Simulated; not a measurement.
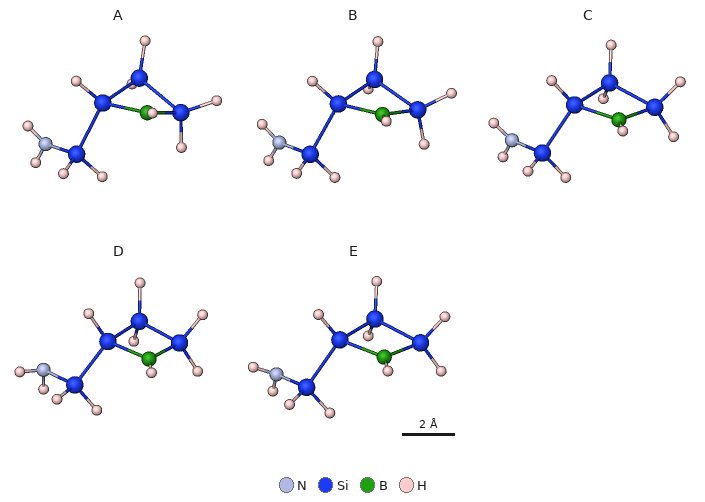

5 geometries from one relaxation of BSi$_{4}$NH$_{10}$, in shuffled order. A ball-and-stick model, seen from a free direction.

The run was meant to prepare an end point of a later path (inversion) calculation, from a guessed geometry; whether the relaxed structure still is that end point isn't judged here.

These are results of an electronic-structure code, RHF/6-31G*, not measurements. Settings: no spin polarisation; force threshold 0.015 eV/Å; at most 40 steps.

Put them in the order of the run, from the start to the converged end.

Answer. D, E, C, B, A. They are steps 0, 3, 5, 9, 17, at +155.1 kJ/mol, +11.2 kJ/mol, +5.16 kJ/mol, +1.74 kJ/mol relative to the last. The atom that moves furthest after the best rigid fit is an H atom (1.08 Å). Largest moves by element: H 1.08 Å, N 0.41 Å, B 0.41 Å, Si 0.30 Å. Some distances before and after: Si–Si 2.190 → 2.377 Å, Si–Si 2.215 → 2.362 Å, H–N 1.104 → 0.999 Å, B–Si 1.989 → 2.059 Å. Among the angles between lasting bonds that change: Si–N–H 103.8° → 119.7°, B–Si–Si 97.9° → 86.2°, Si–N–H 108.9° → 120.5°. Among other motions, torsion angles change about B–Si by about 35°, B–Si by about 30°, Si–Si by about 30°. The energy falls by 155.1 kJ/mol in 16 accepted moves (17 points after the start). The largest force component goes from 3.7 to 0.013 eV/Å. The line search rejected the trial step at point 10 of the run, counted from 0.

Run time: the run behind this (16 atoms in its input) took 65 s of wall time on 2 threads of Arm Neoverse V1, with a peak memory of 0.32 GiB. Launch command: `dft run input.yaml --threads 2 --pin off --max-ram 3072MiB --backend cpu --events-out ev --progress --plain --runs-dir out`. The host was shared, and the program was a development build.
